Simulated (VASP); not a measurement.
# SrLi2SnS4: excitons from the Bethe-Salpeter equation, part 2 of 4

Wanted: the lowest vertical excitons of SrLi2SnS4 and its absorption. The cell has space group I-42m. The start is a cell from a database of measured crystal structures.

VASP 6.6.1, plane waves and PAW; the level of theory is named at each step.

So far. Step 2 (Relaxation): At PBE, with these data sets, the largest force is down to 0.0080 eV/Å.

## 3. Ground state

This step: PBE; plane waves and PAW (Sn_d_GW, Sr_sv_GW, S_GW, Li_GW) (VASP 6.6.1).

The orbitals come from a self-consistent PBE run with a tight EDIFF and a narrow smearing. KPOINTS_OPT adds the bands along a path, which shows whether the mesh holds the band edges.

The input, INCAR:

```
SYSTEM = SrLi2SnS4
PREC = Accurate
ENCUT = 300
EDIFF = 1E-08
NELM = 100
ISMEAR = 0
SIGMA = 0.01
LREAL = .FALSE.
ALGO = Normal
GGA = PE
NBANDS = 33
LORBIT = 11
LWAVE = .TRUE.
LCHARG = .FALSE.
KPAR = 8
```

The input, POSCAR:

```
SrLi2SnS4
1.0
   -3.3295000000      3.3295000000      3.9590000000
    3.3295000000     -3.3295000000      3.9590000000
    3.3295000000      3.3295000000     -3.9590000000
Sn Sr S Li
1 1 4 2
Direct
    0.0000000000      0.0000000000      0.0000000000
    0.5000000000      0.5000000000      0.0000000000
    0.0350192820      0.0350192820      0.4186050150
    0.9649807180      0.3835857329      0.0000000000
    0.6164142671      0.6164142671      0.5813949850
    0.3835857329      0.9649807180      0.0000000000
    0.2500000000      0.7500000000      0.5000000000
    0.7500000000      0.2500000000      0.5000000000
```

The input, KPOINTS:

```
Automatic mesh
0
Gamma
4 4 4
0 0 0
```

The input, KPOINTS_OPT:

```
Line mode
8
Line-mode
Reciprocal
  0.00000000   0.00000000   0.00000000 GAMMA
  0.00000000   0.00000000   0.50000000 X

  0.00000000   0.00000000   0.50000000 X
 -0.35363646   0.35363646   0.50000000 Y

 -0.35363646   0.35363646   0.50000000 Y
 -0.42681823   0.42681823   0.42681823 S

 -0.42681823   0.42681823   0.42681823 S
  0.00000000   0.00000000   0.00000000 GAMMA

  0.00000000   0.00000000   0.00000000 GAMMA
  0.50000000   0.50000000  -0.50000000 Z

  0.50000000   0.50000000  -0.50000000 Z
  0.42681823   0.57318177  -0.42681823 S1

  0.42681823   0.57318177  -0.42681823 S1
  0.00000000   0.50000000   0.00000000 N

  0.00000000   0.50000000   0.00000000 N
  0.25000000   0.25000000   0.25000000 P

  0.25000000   0.25000000   0.25000000 P
  0.50000000   0.50000000  -0.35363646 Y1

  0.50000000   0.50000000  -0.35363646 Y1
  0.50000000   0.50000000  -0.50000000 Z

  0.00000000   0.00000000   0.50000000 X
  0.25000000   0.25000000   0.25000000 P
```

PAW data sets: Sn_d_GW, Sr_sv_GW, S_GW and Li_GW (PBE family, release 64).

Launch:

```sh
$ mpirun -np 8 vasp_std
```

The log of the run:

```text
[banner, memory and clock lines left out]
running    8 mpi-ranks, on    1 nodes
 distrk:  each k-point on    1 cores,    8 groups
 distr:  one band on    1 cores,    1 groups

 POSCAR found type information on POSCAR SnSrS Li
 POSCAR found :  4 types and       8 ions
 [... a notice as in an earlier step ...]

 LDA part: xc-table for (Slater+PW92), standard interpolation
 POSCAR, INCAR and KPOINTS ok, starting setup
 FFT: planning ... GRIDC
 FFT: planning ... GRID_SOFT
 FFT: planning ... GRID
 WAVECAR not read
 entering main loop
       N       E                     dE             d eps       ncg     rms          rms(c)
DAV:   1     0.262018226720E+03    0.26202E+03   -0.16299E+04  1398   0.288E+03
DAV:   2    -0.161001333126E+02   -0.27812E+03   -0.26755E+03  1474   0.574E+02
DAV:   3    -0.419943883507E+02   -0.25894E+02   -0.25675E+02  1497   0.136E+02
DAV:   4    -0.428380343536E+02   -0.84365E+00   -0.83920E+00  1379   0.241E+01
DAV:   5    -0.428855892904E+02   -0.47555E-01   -0.47529E-01  1420   0.350E+00    0.130E+01
DAV:   6    -0.405440440257E+02    0.23415E+01   -0.42955E+00  1364   0.388E+01    0.105E+01
DAV:   7    -0.403195710959E+02    0.22447E+00   -0.16157E+00  1332   0.905E+00    0.640E+00
DAV:   8    -0.403256043801E+02   -0.60333E-02   -0.26207E-01  1340   0.870E+00    0.142E+00
DAV:   9    -0.403172357420E+02    0.83686E-02   -0.45906E-02  1260   0.524E+00    0.835E-01
DAV:  10    -0.403176635549E+02   -0.42781E-03   -0.41401E-03  1276   0.366E-01    0.121E+00
DAV:  11    -0.403189897890E+02   -0.13262E-02   -0.21516E-03  1164   0.706E-01    0.665E-01
DAV:  12    -0.403190790821E+02   -0.89293E-04   -0.41844E-04  1460   0.309E-01    0.645E-01
DAV:  13    -0.403190689454E+02    0.10137E-04   -0.90491E-05  1388   0.131E-01    0.436E-01
DAV:  14    -0.403190341338E+02    0.34812E-04   -0.29168E-05  1428   0.585E-02    0.350E-01
DAV:  15    -0.403189993298E+02    0.34804E-04   -0.28303E-05  1284   0.959E-02    0.263E-01
DAV:  16    -0.403189794013E+02    0.19929E-04   -0.21280E-05  1428   0.724E-02    0.165E-01
DAV:  17    -0.403189713629E+02    0.80384E-05   -0.79073E-06  1364   0.475E-02    0.102E-01
DAV:  18    -0.403189665505E+02    0.48124E-05   -0.72317E-06  1404   0.444E-02    0.417E-02
DAV:  19    -0.403189655839E+02    0.96665E-06   -0.19197E-06  1476   0.210E-02    0.152E-02
DAV:  20    -0.403189652773E+02    0.30657E-06   -0.37582E-07  1452   0.888E-03    0.401E-03
DAV:  21    -0.403189651906E+02    0.86715E-07   -0.10342E-07  1236   0.426E-03    0.198E-04
DAV:  22    -0.403189651755E+02    0.15074E-07   -0.47223E-09   764   0.797E-04    0.684E-04
DAV:  23    -0.403189651721E+02    0.34024E-08   -0.22276E-09   700   0.136E-03
   1 F= -.40318965E+02 E0= -.40318965E+02  d E =-.142342E-15
 Start KPOINTS_OPT (optional k-point list driver)
k-point batch [1-13\88]
       N       E                     dE             ncg
DAV:   1    -0.100166102776E+04   -0.86372E+04     1361
DAV:   2    -0.479840903767E+04   -0.37967E+04     1456
DAV:   3    -0.517469690229E+04   -0.37629E+03     1473
DAV:   4    -0.518963274893E+04   -0.14936E+02     1392
DAV:   5    -0.519085922126E+04   -0.12265E+01     1364
DAV:   6    -0.519090930045E+04   -0.50079E-01     1396
DAV:   7    -0.519091159278E+04   -0.22923E-02     1380
DAV:   8    -0.519091166745E+04   -0.74666E-04     1396
DAV:   9    -0.519091167208E+04   -0.46288E-05     1404
DAV:  10    -0.519091167224E+04   -0.16048E-06     1194
DAV:  11    -0.519091167225E+04   -0.84019E-08      820
[...]
k-point batch [79-88\88]
       N       E                     dE             ncg
DAV:   1     0.190089463770E+04   -0.97988E+04     1070
DAV:   2    -0.877263559954E+03   -0.27782E+04     1128
DAV:   3    -0.114143442144E+04   -0.26417E+03     1126
DAV:   4    -0.115179522022E+04   -0.10361E+02     1102
DAV:   5    -0.115239486851E+04   -0.59965E+00     1064
DAV:   6    -0.115241984312E+04   -0.24975E-01     1024
DAV:   7    -0.115242133757E+04   -0.14945E-02     1112
DAV:   8    -0.115242138271E+04   -0.45142E-04     1030
DAV:   9    -0.115242138597E+04   -0.32600E-05     1104
DAV:  10    -0.115242138609E+04   -0.11937E-06      888
DAV:  11    -0.115242138610E+04   -0.55843E-08      624
 writing wavefunctions
```

The job ended after 37 s (8 MPI ranks of Intel Xeon 6975P-C (Granite Rapids), shared host; peak memory 2.4 GiB; 4.8 min of CPU time).

OUTCAR, selected parts (step 3):

```text
The static configuration has the point symmetry D_2d.

 Found     13 irreducible k-points:

   k-points           NKPTS =     13   k-points in BZ     NKDIM =     13   number of bands    NBANDS=     33

   dimension x,y,z NGX =    36 NGY =   36 NGZ =   36
   dimension x,y,z NGXF=    72 NGYF=   72 NGZF=   72

   ENCUT  =  300.0 eV  22.05 Ry    4.70 a.u.   8.69  8.69  8.69*2*pi/ulx,y,z

   NELECT =      50.0000    total number of electrons

 E-fermi :   2.4097

 k-point     1 :       0.0000    0.0000    0.0000
  band No.  band energies     occupation
    ...
     21       1.4017      2.00000
     22       1.4280      2.00000
     23       1.8314      2.00000
     24       1.9665      2.00000
     25       1.9665      2.00000
     26       4.8310      0.00000
     27       6.2465      0.00000
     28       6.9022      0.00000
     29       7.4104      0.00000
     30       7.6750      0.00000
    ...

 k-point     2 :       0.2500    0.0000    0.0000
  band No.  band energies     occupation
    ...
     21       1.1400      2.00000
     22       1.1907      2.00000
     23       1.7004      2.00000
     24       1.8533      2.00000
     25       1.8905      2.00000
     26       5.0487      0.00000
     27       6.3878      0.00000
     28       6.7923      0.00000
     29       7.1795      0.00000
     30       7.4932      0.00000
    ...

  Total        1.1953735      1.1953735      1.2352287      0.0000000      0.0000000      0.0000000
  in kB       10.9096461     10.9096461     11.2733869      0.0000000      0.0000000      0.0000000
  external PRESSURE =      11.0308930 kB  Pullay stress =       0.0000000 kB

  energy-cutoff  :      300.00
  volume of cell :      175.55
      direct lattice vectors                 reciprocal lattice vectors
    -3.329500000  3.329500000  3.959000000     0.000000000  0.150172699  0.126294519
     3.329500000 -3.329500000  3.959000000     0.150172699  0.000000000  0.126294519
     3.329500000  3.329500000 -3.959000000     0.150172699  0.150172699  0.000000000

 POSITION                                       TOTAL-FORCE (eV/Angst)
 -----------------------------------------------------------------------------------
      0.00000      0.00000      0.00000        -0.000000      0.000000      0.000000
      0.00000      0.00000      3.95900        -0.000000      0.000000      0.000000
      1.39375      1.39375     -1.37997         0.005216      0.005216     -0.005487
     -1.93575      1.93575      5.33897         0.005216     -0.005216      0.005487
      1.93575      1.93575      2.57903        -0.005216     -0.005216     -0.005487
      1.93575     -1.93575      5.33897        -0.005216      0.005216      0.005487
      3.32950     -0.00000      1.97950        -0.000000      0.000000      0.000000
     -0.00000      3.32950      1.97950        -0.000000      0.000000      0.000000
 -----------------------------------------------------------------------------------
    total drift:                               -0.000016     -0.000016     -0.000013

  FREE ENERGIE OF THE ION-ELECTRON SYSTEM (eV)
  ---------------------------------------------------
  free  energy   TOTEN  =       -40.3189651721 eV

  energy  without entropy=      -40.3189651721  energy(sigma->0) =      -40.31896517

 total charge
# of ion       s       p       d       f       tot
--------------------------------------------------
    1        1.023   1.072  10.219   0.053  12.368
    2        2.221   5.903   0.251   0.018   8.394
    3        1.326   2.394   0.017   0.000   3.737
    4        1.326   2.394   0.017   0.000   3.737
    5        1.326   2.394   0.017   0.000   3.737
    6        1.326   2.394   0.017   0.000   3.737
    7        0.112   0.202   0.040   0.000   0.354
    8        0.112   0.202   0.040   0.000   0.354
--------------------------------------------------
tot          8.774  16.955  10.616   0.071  36.416

[... 2 parts as in an earlier step ...]

[... 7 further parts left out ...]
```

This step gave:

```yaml
free_energy_toten: -40.32 eV
fermi_energy: 2.410 eV
pressure: 1.103 GPa
least_gap_on_mesh_and_path: 2.463 eV
least_direct_gap_on_mesh_and_path: 2.463 eV
```

The highest empty bands on the path are converged less tightly, to about 0.1 eV. The electronic bands at the labelled points (eV, zero at the valence-band top; v1 is the highest filled band, c1 the lowest empty one):

| point | v4 | v3 | v2 | v1 | c1 | c2 | c3 | c4 |
| --- | --- | --- | --- | --- | --- | --- | --- | --- |
| Γ | -0.93 | -0.53 | -0.39 | -0.39 | 2.47 | 3.89 | 4.54 | 5.05 |
| X | -1.34 | -1.10 | -1.08 | -0.56 | 2.86 | 4.17 | 4.62 | 4.69 |
| Y | -1.44 | -0.60 | -0.56 | -0.21 | 2.62 | 4.12 | 4.17 | 4.42 |
| S | -1.50 | -0.57 | -0.51 | -0.10 | 2.55 | 4.07 | 4.08 | 4.41 |
| Γ | -0.93 | -0.53 | -0.39 | -0.39 | 2.47 | 3.89 | 4.54 | 5.05 |
| Z | -1.78 | -0.51 | -0.51 | 0.00 | 2.46 | 4.02 | 4.02 | 4.35 |
| S1 | -1.50 | -0.57 | -0.51 | -0.10 | 2.55 | 4.07 | 4.08 | 4.41 |
| N | -1.27 | -0.89 | -0.69 | -0.52 | 2.77 | 3.75 | 4.76 | 4.92 |
| P | -1.37 | -0.98 | -0.89 | -0.89 | 2.77 | 3.97 | 4.62 | 4.62 |
| Y1 | -1.44 | -0.60 | -0.56 | -0.21 | 2.62 | 4.12 | 4.17 | 4.42 |
| Z | -1.78 | -0.51 | -0.51 | 0.00 | 2.46 | 4.02 | 4.02 | 4.35 |
| jump to X | -1.34 | -1.10 | -1.08 | -0.56 | 2.86 | 4.17 | 4.62 | 4.69 |
| P | -1.37 | -0.98 | -0.89 | -0.89 | 2.77 | 3.97 | 4.62 | 4.62 |

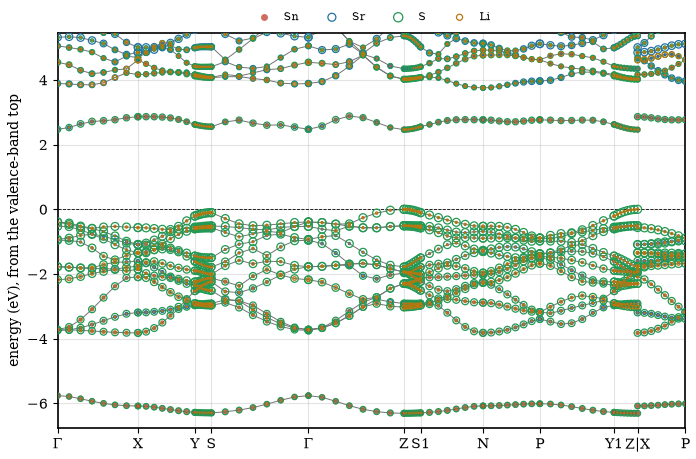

Electronic bands along the path; dots are coloured as in the legend, and their area grows with the weight.

The cell has a gap of 2.46 eV on mesh and path. Spin-orbit coupling is left out, which can shift or reorder these edges.

## 4. Empty bands

ALGO = Exact makes the empty bands from the converged ground state in one step. LOPTICS writes the k-derivatives of the orbitals (WAVEDER), which give the long-wavelength limit of the screening.

The input, INCAR:

```
SYSTEM = SrLi2SnS4
PREC = Accurate
ENCUT = 300
ISMEAR = 0
SIGMA = 0.01
LREAL = .FALSE.
GGA = PE
NBANDS = 400
ALGO = Exact
NELM = 1
LWAVE = .TRUE.
LCHARG = .FALSE.
LOPTICS = .TRUE.
NEDOS = 1000
CSHIFT = 0.1
```

POSCAR is that of step 3.

KPOINTS is that of step 3.

Launch:

```sh
$ mpirun -np 8 vasp_std
```

The log of the run:

```text
[banner, memory and clock lines left out]
running    8 mpi-ranks, on    1 nodes
 distrk:  each k-point on    8 cores,    1 groups
 distr:  one band on    1 cores,    8 groups

 POSCAR found type information on POSCAR SnSrS Li
 POSCAR found :  4 types and       8 ions
 [... a notice as in an earlier step ...]

 LDA part: xc-table for (Slater+PW92), standard interpolation
 found WAVECAR, reading the header
  number of bands has changed, file:    33 present:   400
  trying to continue reading WAVECAR, but it might fail
 POSCAR, INCAR and KPOINTS ok, starting setup
 FFT: planning ... GRIDC
 FFT: planning ... GRID_SOFT
 FFT: planning ... GRID
 reading WAVECAR
 random initialization beyond band           33
 the WAVECAR file was read successfully
 initial charge from wavefunction
 entering main loop
       N       E                     dE             d eps       ncg     rms          rms(c)
DIA:   1    -0.403189651861E+02   -0.40319E+02    0.00000E+00     0   0.000E+00
   1 F= -.40318965E+02 E0= -.40318965E+02  d E =-.102645E-61
 writing wavefunctions
 optical routines
 imaginary and real dielectric function
 recalculating local potential from charge density
 direction            1
 direction            2
 direction            3
```

The job ended after 42 s (8 MPI ranks; peak memory 2.7 GiB; 5.4 min of CPU time).

From OUTCAR (step 4):

```text
The static configuration has the point symmetry D_2d.

 Found     13 irreducible k-points:

   k-points           NKPTS =     13   k-points in BZ     NKDIM =     13   number of bands    NBANDS=    400

   NELECT =      50.0000    total number of electrons

 E-fermi :   2.4731

 k-point     1 :       0.0000    0.0000    0.0000
  band No.  band energies     occupation
    ...
     21       1.4018      2.00000
     22       1.4280      2.00000
     23       1.8314      2.00000
     24       1.9665      2.00000
     25       1.9665      2.00000
     26       4.8310      0.00000
     27       6.2465      0.00000
     28       6.9022      0.00000
     29       7.4104      0.00000
     30       7.6750      0.00000
    ...

 k-point     2 :       0.2500    0.0000    0.0000
  band No.  band energies     occupation
    ...
     21       1.1400      2.00000
     22       1.1907      2.00000
     23       1.7004      2.00000
     24       1.8533      2.00000
     25       1.8906      2.00000
     26       5.0487      0.00000
     27       6.3878      0.00000
     28       6.7923      0.00000
     29       7.1795      0.00000
     30       7.4932      0.00000
    ...

  Total        1.1942798      1.1942798      1.2341056      0.0000000      0.0000000      0.0000000
  in kB       10.8996649     10.8996649     11.2631373      0.0000000      0.0000000      0.0000000
  external PRESSURE =      11.0208224 kB  Pullay stress =       0.0000000 kB

 POSITION                                       TOTAL-FORCE (eV/Angst)
 -----------------------------------------------------------------------------------
      0.00000      0.00000      0.00000        -0.000000      0.000000      0.000000
      0.00000      0.00000      3.95900        -0.000000      0.000000      0.000000
      1.39375      1.39375     -1.37997         0.005196      0.005196     -0.005473
     -1.93575      1.93575      5.33897         0.005196     -0.005196      0.005473
      1.93575      1.93575      2.57903        -0.005196     -0.005196     -0.005473
      1.93575     -1.93575      5.33897        -0.005196      0.005196      0.005473
      3.32950     -0.00000      1.97950        -0.000000      0.000000      0.000000
     -0.00000      3.32950      1.97950        -0.000000      0.000000      0.000000
 -----------------------------------------------------------------------------------
    total drift:                               -0.000016     -0.000016     -0.000013

  FREE ENERGIE OF THE ION-ELECTRON SYSTEM (eV)
  ---------------------------------------------------
  free  energy   TOTEN  =       -40.3189651861 eV

  energy  without entropy=      -40.3189651861  energy(sigma->0) =      -40.31896519

 plasma frequency squared (from intraband transitions) (eV^2)
  --------------------------------------------------------------------------------------
       0.000       0.000       0.000
       0.000       0.000      -0.000
       0.000      -0.000       0.000

[... 11 parts as in an earlier step ...]

[... 1 further part left out ...]
```

WAVECAR now holds 400 bands for 50 electrons. Its independent-particle dielectric tensor has xx, yy, zz = 6.0, 6.0, 5.7 on this mesh, which isn't tested for convergence in mesh or bands and lacks local fields.

[end of part 2 of 4]

[Lines on the potential files, build, host, timing and source positions are cut from VASP's logs without a mark.]

[Logs are printed without paths, hosts, clocks, repeated set-up lines and the standing remarks that a program may print on its own settings, such as how far it seeks lower states.]

[Hosts, paths, dates, database ids (printed as entryN), source tags and the programs' standing remarks are cut or masked in the printed files.]

[Pressures printed for these runs are not shown converged in the cutoff: they can be off by several GPa and have the wrong sign.]

[In band tables of VASP the shares of atoms and orbitals are scaled to a sum of 1 inside the atoms' spheres.]
